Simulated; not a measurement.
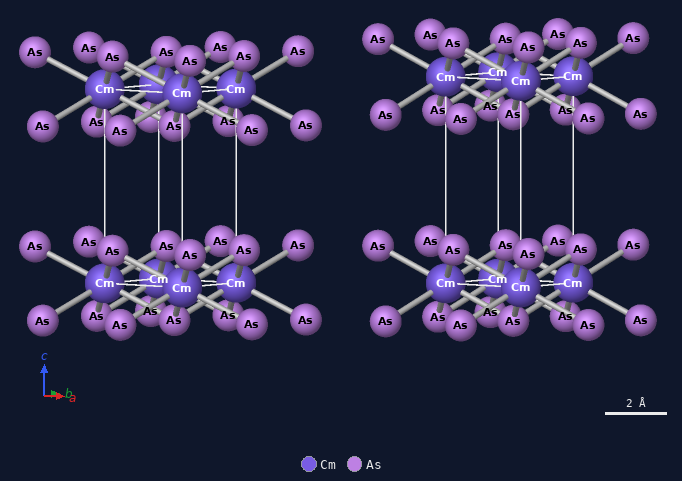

Two geometries of solid CmAs2 (built on the CdI2 type), drawn at one scale. One is the start of a relaxation, the other its converged end. Style: ball-and-stick. Shown: the cell of the calculation, from a free direction.

Computed with an electronic-structure code, DFT PBEsol, scalar-relativistic, plane waves, PAW. Set-up: plane-wave cutoff 420 eV; k-point mesh 8 × 8 × 6; occupations gaussian; smearing width 0.05 eV; collinear spin; cell relaxed at fixed volume; force threshold 0.04 eV/Å; at most 40 steps.

Which geometry has the lower energy?

Answer. The left one is the relaxed one. Case: volume 35.557 Å^3/atom. Over 4 accepted moves (5 points after the start) the energy falls by 15.5 meV per atom. The largest force component goes from 0.3 to 0.035 eV/Å. Pressure: 1.52 GPa at the start and −0.75 GPa at the end. At 1 point the geometry stayed and the basis and grid were re-selected for the new cell (energy shift of 0.1 meV per atom at most each time). The largest moves relative to the cell, 0.046 Å, are those of As atoms. Cm stays in place. The drawn cell changes at constant volume: a = b 4.244 → 4.377 Å (+3.1 %), c 6.840 → 6.431 Å (−6.0 %). Near-neighbour distances that change, for instance: As–Cm 2.730 → 2.788 Å. The space group stays P-3m1 (No. 164). The run may lie on a higher electronic state than the lowest, so the end point isn't shown to be the ground-state structure.

A run of the PBEsol fixed-volume relaxation behind this (3 atoms in its input) took 38 s (wall time) on 4 threads of Arm Neoverse N1. The command was `dft run input.yaml --threads 4 --pin off --max-ram 4096MiB --backend cpu --events-out ev --progress --plain --runs-dir out`. The host was shared, so the time is rough. The program was a development build.
